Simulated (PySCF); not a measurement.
**BrClGaH: NMR shifts at several levels of theory**

Aim: compute the NMR shifts of BrClGaH (`[Cl][GaH][Br]`) at several levels, and see how far they spread and what each costs.

Computed with PySCF 2.14.0, with density-fitted response routines of our own, on a single molecule in the gas phase. Atoms count from 0, in the outputs and in this text.

1 further run of the same task is left out (for a known fault of the program). Runs told in other sessions of the task aren't counted.

**1. The molecule as given**

4 atoms, charge 0, multiplicity 1; geometry from: PBE0-D3(BJ)/def2-SVP.

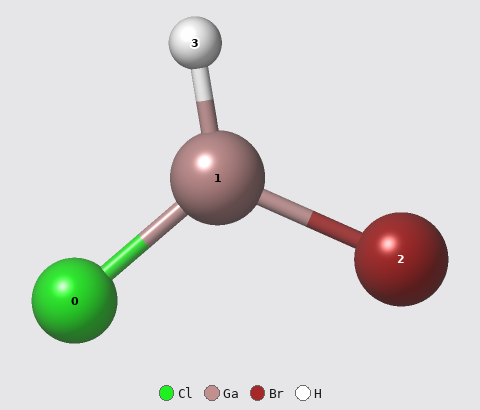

As it starts; chlorine green, gallium pink, bromine red, hydrogen white, atoms numbered.

**2. Nuclear shieldings: HF/pcSseg-2**

The job: settings as JSON, then the geometry in Å.

```
{"job": {"kind": "nmr", "xc": "HF", "basis": "pcSseg-2", "pop": false}, "charge": 0, "multiplicity": 1}
Cl    -1.563330    -1.340613     0.004015
Ga    -0.051685     0.167976     0.002815
Br     2.085641    -0.601406    -0.000341
H     -0.412449     1.673223     0.006005
```

With the program's defaults for keys left out, this is: GIAO HF/pcSseg-2 NMR shielding, non-relativistic, gas phase.

Command:

```bash
$ OMP_NUM_THREADS=1 python probes_run.py task.json out
```

One launch serves the whole session: the jobs run in the order shown.

Standard output:

```text
final grid: 43488 points
cycle   1  E = -4955.8605917944  dE = -1.768e+00  |g| = 8.686e-01  |ddm| = 1.644e+00
cycle   2  E = -4955.9071835470  dE = -4.659e-02  |g| = 6.061e-01  |ddm| = 5.838e-01
cycle   3  E = -4955.9327550648  dE = -2.557e-02  |g| = 9.348e-02  |ddm| = 2.000e-01
cycle   4  E = -4955.9336200735  dE = -8.650e-04  |g| = 2.290e-02  |ddm| = 4.891e-02
cycle   5  E = -4955.9337494160  dE = -1.293e-04  |g| = 5.166e-03  |ddm| = 2.320e-02
cycle   6  E = -4955.9337643403  dE = -1.492e-05  |g| = 1.523e-03  |ddm| = 1.003e-02
cycle   7  E = -4955.9337649858  dE = -6.456e-07  |g| = 5.604e-04  |ddm| = 1.457e-03
cycle   8  E = -4955.9337651448  dE = -1.590e-07  |g| = 1.470e-04  |ddm| = 8.564e-04
cycle   9  E = -4955.9337651632  dE = -1.840e-08  |g| = 2.878e-05  |ddm| = 3.534e-04
cycle  10  E = -4955.9337651638  dE = -5.866e-10  |g| = 7.486e-06  |ddm| = 6.384e-05
converged SCF energy = -4955.9337651638

GIAO shielding tensors (ppm)
atom      isotropic    diamagn.    paramagn.     s11        s22        s33       span
  0 Cl     934.628    1147.874    -213.246    775.655   1008.048   1020.181    244.527
  1 Ga    1526.194    2636.906   -1110.712   1400.280   1516.399   1661.902    261.622
  2 Br    2679.716    3124.515    -444.799   2351.901   2778.791   2908.457    556.557
  3 H       26.148      26.902      -0.753     18.868     20.774     38.803     19.935
```

It took 9.7 s on 1 thread of Arm Neoverse V2, shared host; peak memory 0.86 GiB.

Shifts follow as δ = σ(reference) − σ, with reference shieldings (ppm) from runs at the same level and on the same kind of geometry: 1H TMS 31.68, 71Ga GaH4- 1831, 35Cl HCl 945, 79Br HBr 2623. The references are single molecules in the gas phase. Shifts against hydride references such as AlH4− lie on their own scale.

```
atoms                        environment  σ (ppm)  δ (ppm)
   H3  hydrogen on a Ga bonded to Br, Cl    26.15     5.53
  Cl0              chlorine bonded to Ga      935       10
  Ga1             Ga bonded to Br, Cl, H     1526      304
  Br2               bromine bonded to Ga     2680      -56
```

**3. NMR shieldings: LDA/pcSseg-2**

The job: settings as JSON, then the geometry in Å.

```
{"job": {"kind": "nmr", "xc": "LDA", "basis": "pcSseg-2", "pop": false}, "charge": 0, "multiplicity": 1}
Cl    -1.563330    -1.340613     0.004015
Ga    -0.051685     0.167976     0.002815
Br     2.085641    -0.601406    -0.000341
H     -0.412449     1.673223     0.006005
```

Method: GIAO LDA/pcSseg-2 NMR shielding, non-relativistic, gas phase.

Standard output:

```text
coarse grid: 23536 points
cycle   1  E = -4951.8261194298  dE = -1.562e+00  |g| = 1.996e+00  |ddm| = 1.866e+00
cycle   2  E = -4951.3047034752  dE =  5.214e-01  |g| = 2.904e+00  |ddm| = 1.524e+00
cycle   3  E = -4951.9640600658  dE = -6.594e-01  |g| = 5.977e-01  |ddm| = 1.373e+00
cycle   4  E = -4952.0118804204  dE = -4.782e-02  |g| = 1.762e-01  |ddm| = 4.584e-01
cycle   5  E = -4952.0167539121  dE = -4.873e-03  |g| = 4.533e-02  |ddm| = 1.541e-01
cycle   6  E = -4952.0173244199  dE = -5.705e-04  |g| = 1.301e-02  |ddm| = 5.636e-02
cycle   7  E = -4952.0173749509  dE = -5.053e-05  |g| = 7.186e-03  |ddm| = 1.795e-02
cycle   8  E = -4952.0173861039  dE = -1.115e-05  |g| = 5.141e-04  |ddm| = 5.579e-03
cycle   9  E = -4952.0173861559  dE = -5.198e-08  |g| = 1.543e-04  |ddm| = 5.676e-04
final grid: 43488 points
cycle  10  E = -4952.0173373479  dE = -1.937e-07  |g| = 2.433e-04  |ddm| = 1.348e-03
cycle  11  E = -4952.0173373350  dE =  1.289e-08  |g| = 3.819e-04  |ddm| = 4.536e-04
cycle  12  E = -4952.0173373596  dE = -2.455e-08  |g| = 4.564e-05  |ddm| = 2.557e-04
cycle  13  E = -4952.0173373598  dE = -2.174e-10  |g| = 1.109e-05  |ddm| = 3.395e-05
converged SCF energy = -4952.0173373598

GIAO shielding tensors (ppm)
atom      isotropic    diamagn.    paramagn.     s11        s22        s33       span
  0 Cl     695.192    1147.461    -452.269    410.758    799.335    875.484    464.727
  1 Ga    1152.545    2638.140   -1485.595   1067.056   1134.858   1255.719    188.663
  2 Br    2166.610    3123.112    -956.501   1567.437   2297.758   2634.636   1067.200
  3 H       23.493      25.630      -2.137     16.464     17.808     36.207     19.743
```

Run time: 14 s. Hardware: 1 thread of Arm Neoverse V2, shared host; peak memory 0.82 GiB.

In short: δ Cl0 247, Ga1 508, Br2 420, H3 7.28 ppm.

**4. NMR shieldings: PBE/pcSseg-2**

The job: settings as JSON, then the geometry in Å.

```
{"job": {"kind": "nmr", "xc": "PBE", "basis": "pcSseg-2", "pop": false}, "charge": 0, "multiplicity": 1}
Cl    -1.563330    -1.340613     0.004015
Ga    -0.051685     0.167976     0.002815
Br     2.085641    -0.601406    -0.000341
H     -0.412449     1.673223     0.006005
```

Level: GIAO PBE/pcSseg-2 NMR shielding, non-relativistic, gas phase.

Standard output:

```text
coarse grid: 23536 points
cycle   1  E = -4958.9992055295  dE = -1.551e+00  |g| = 1.856e+00  |ddm| = 1.854e+00
cycle   2  E = -4958.5317263957  dE =  4.675e-01  |g| = 2.706e+00  |ddm| = 1.494e+00
cycle   3  E = -4959.1335114781  dE = -6.018e-01  |g| = 5.275e-01  |ddm| = 1.304e+00
cycle   4  E = -4959.1706304521  dE = -3.712e-02  |g| = 1.564e-01  |ddm| = 4.039e-01
cycle   5  E = -4959.1744185535  dE = -3.788e-03  |g| = 3.877e-02  |ddm| = 1.343e-01
cycle   6  E = -4959.1748390814  dE = -4.205e-04  |g| = 1.072e-02  |ddm| = 4.781e-02
cycle   7  E = -4959.1748726892  dE = -3.361e-05  |g| = 5.756e-03  |ddm| = 1.472e-02
cycle   8  E = -4959.1748800382  dE = -7.349e-06  |g| = 4.061e-04  |ddm| = 4.595e-03
final grid: 43488 points
cycle   9  E = -4959.1748435865  dE = -1.782e-07  |g| = 6.422e-04  |ddm| = 1.517e-03
cycle  10  E = -4959.1748434702  dE =  1.163e-07  |g| = 1.189e-03  |ddm| = 1.012e-03
cycle  11  E = -4959.1748436489  dE = -1.787e-07  |g| = 1.444e-04  |ddm| = 6.154e-04
cycle  12  E = -4959.1748436520  dE = -3.155e-09  |g| = 1.542e-05  |ddm| = 9.772e-05
cycle  13  E = -4959.1748436521  dE = -2.365e-11  |g| = 1.019e-05  |ddm| = 2.323e-05
converged SCF energy = -4959.1748436521

GIAO shielding tensors (ppm)
atom      isotropic    diamagn.    paramagn.     s11        s22        s33       span
  0 Cl     742.480    1147.736    -405.256    488.281    829.064    910.095    421.814
  1 Ga    1230.916    2637.823   -1406.907   1126.384   1227.947   1338.417    212.033
  2 Br    2265.592    3124.108    -858.516   1732.231   2369.347   2695.196    962.965
  3 H       24.353      26.393      -2.039     17.329     18.683     37.048     19.719
```

Run time: 16 s. Hardware: 1 thread of Arm Neoverse V2, shared host; peak memory 0.82 GiB.

In short: δ Cl0 191, Ga1 446, Br2 301, H3 6.82 ppm.

**5. Shielding tensors: BLYP/pcSseg-2**

The job: settings as JSON, then the geometry in Å.

```
{"job": {"kind": "nmr", "xc": "BLYP", "basis": "pcSseg-2", "pop": false}, "charge": 0, "multiplicity": 1}
Cl    -1.563330    -1.340613     0.004015
Ga    -0.051685     0.167976     0.002815
Br     2.085641    -0.601406    -0.000341
H     -0.412449     1.673223     0.006005
```

Level: GIAO BLYP/pcSseg-2 NMR shielding, non-relativistic, gas phase.

Standard output:

```text
coarse grid: 23536 points
cycle   1  E = -4959.9568864054  dE = -1.529e+00  |g| = 1.887e+00  |ddm| = 1.852e+00
cycle   2  E = -4959.4151838484  dE =  5.417e-01  |g| = 2.823e+00  |ddm| = 1.585e+00
cycle   3  E = -4960.0947727167  dE = -6.796e-01  |g| = 5.486e-01  |ddm| = 1.408e+00
cycle   4  E = -4960.1381304090  dE = -4.336e-02  |g| = 1.660e-01  |ddm| = 4.470e-01
cycle   5  E = -4960.1426296534  dE = -4.499e-03  |g| = 4.241e-02  |ddm| = 1.470e-01
cycle   6  E = -4960.1431081350  dE = -4.785e-04  |g| = 1.212e-02  |ddm| = 5.200e-02
cycle   7  E = -4960.1431505801  dE = -4.245e-05  |g| = 6.629e-03  |ddm| = 1.668e-02
cycle   8  E = -4960.1431600023  dE = -9.422e-06  |g| = 4.460e-04  |ddm| = 5.239e-03
final grid: 43488 points
cycle   9  E = -4960.1431284891  dE = -1.748e-07  |g| = 7.436e-04  |ddm| = 1.610e-03
cycle  10  E = -4960.1431283246  dE =  1.645e-07  |g| = 1.440e-03  |ddm| = 1.142e-03
cycle  11  E = -4960.1431285658  dE = -2.412e-07  |g| = 1.525e-04  |ddm| = 6.980e-04
cycle  12  E = -4960.1431285698  dE = -3.969e-09  |g| = 1.555e-05  |ddm| = 1.123e-04
cycle  13  E = -4960.1431285698  dE = -4.184e-11  |g| = 6.036e-06  |ddm| = 1.959e-05
converged SCF energy = -4960.1431285698

GIAO shielding tensors (ppm)
atom      isotropic    diamagn.    paramagn.     s11        s22        s33       span
  0 Cl     718.847    1148.232    -429.385    453.794    802.368    900.379    446.585
  1 Ga    1208.535    2637.756   -1429.221   1113.229   1200.219   1312.158    198.929
  2 Br    2211.514    3124.533    -913.020   1653.424   2304.757   2676.360   1022.936
  3 H       24.497      26.535      -2.038     17.490     18.822     37.179     19.689
```

It took 16 s on 1 thread of Arm Neoverse V2, shared host; peak memory 0.82 GiB.

In short: δ Cl0 201, Ga1 452, Br2 317, H3 6.88 ppm.

**6. Nuclear shieldings: BP86/pcSseg-2**

The job: settings as JSON, then the geometry in Å.

```
{"job": {"kind": "nmr", "xc": "BP86", "basis": "pcSseg-2", "pop": false}, "charge": 0, "multiplicity": 1}
Cl    -1.563330    -1.340613     0.004015
Ga    -0.051685     0.167976     0.002815
Br     2.085641    -0.601406    -0.000341
H     -0.412449     1.673223     0.006005
```

Level: GIAO BP86/pcSseg-2 NMR shielding, non-relativistic, gas phase.

Standard output:

```text
coarse grid: 23536 points
cycle   1  E = -4960.4519254817  dE = -1.544e+00  |g| = 1.848e+00  |ddm| = 1.847e+00
cycle   2  E = -4959.9730524202  dE =  4.789e-01  |g| = 2.717e+00  |ddm| = 1.505e+00
cycle   3  E = -4960.5844813066  dE = -6.114e-01  |g| = 5.304e-01  |ddm| = 1.322e+00
cycle   4  E = -4960.6227077835  dE = -3.823e-02  |g| = 1.587e-01  |ddm| = 4.118e-01
cycle   5  E = -4960.6266646752  dE = -3.957e-03  |g| = 3.937e-02  |ddm| = 1.374e-01
cycle   6  E = -4960.6270934718  dE = -4.288e-04  |g| = 1.142e-02  |ddm| = 4.906e-02
cycle   7  E = -4960.6271317391  dE = -3.827e-05  |g| = 5.850e-03  |ddm| = 1.525e-02
cycle   8  E = -4960.6271393922  dE = -7.653e-06  |g| = 4.142e-04  |ddm| = 4.665e-03
final grid: 43488 points
cycle   9  E = -4960.6271116804  dE = -1.809e-07  |g| = 6.325e-04  |ddm| = 1.544e-03
cycle  10  E = -4960.6271115774  dE =  1.030e-07  |g| = 1.168e-03  |ddm| = 9.785e-04
cycle  11  E = -4960.6271117403  dE = -1.629e-07  |g| = 1.482e-04  |ddm| = 5.940e-04
cycle  12  E = -4960.6271117436  dE = -3.367e-09  |g| = 1.531e-05  |ddm| = 1.003e-04
cycle  13  E = -4960.6271117437  dE = -2.456e-11  |g| = 9.074e-06  |ddm| = 2.157e-05
converged SCF energy = -4960.6271117437

GIAO shielding tensors (ppm)
atom      isotropic    diamagn.    paramagn.     s11        s22        s33       span
  0 Cl     733.622    1147.863    -414.240    473.095    822.990    904.782    431.687
  1 Ga    1216.293    2638.300   -1422.007   1117.066   1210.582   1321.232    204.166
  2 Br    2244.942    3124.177    -879.234   1697.837   2352.196   2684.794    986.957
  3 H       24.307      26.369      -2.062     17.305     18.622     36.993     19.688
```

It took 16 s on 1 thread of Arm Neoverse V2, shared host; peak memory 0.82 GiB.

Key values: δ Cl0 197, Ga1 448, Br2 311, H3 6.93 ppm.

(Part 1 of 2 ends here.)
